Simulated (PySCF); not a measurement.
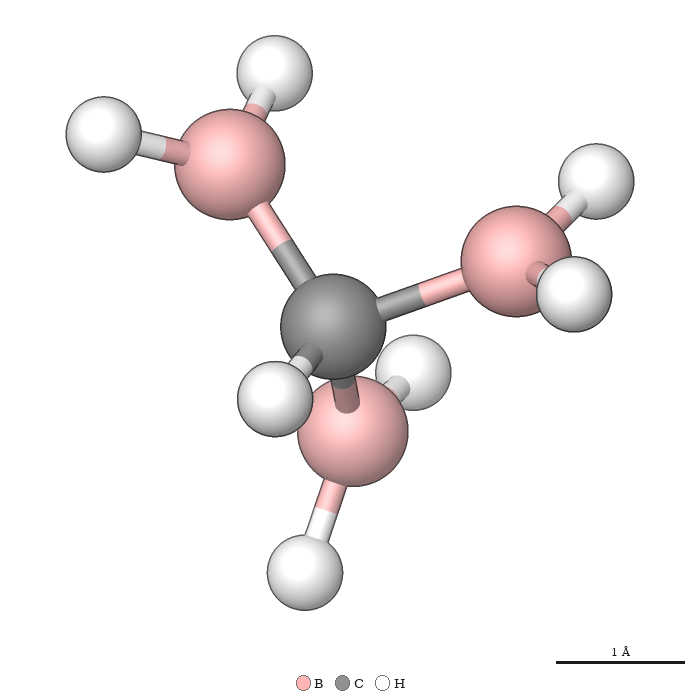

Ball-and-stick drawing of a structure. Every bond is drawn as one stick, whatever its order.

The computed structure is the end point of a GFN2-xTB optimisation. No frequency run is at hand to confirm it as a minimum.

Question: Which formula does it have?

Answer: CH₇B₃, 11 atoms: 1 carbon, 7 hydrogen and 3 boron.

Question: How many atoms are distinct by symmetry?

Answer: 5: 3 B, 1 C, 3 H, 3 H, 1 H.

Timing: the TDDFT CAM-B3LYP/def2-SVPD run behind this (11 atoms in its input) took 8.3 s of wall time on one thread of Arm Neoverse V1, with a peak memory of 0.53 GiB. The host was shared with other jobs.
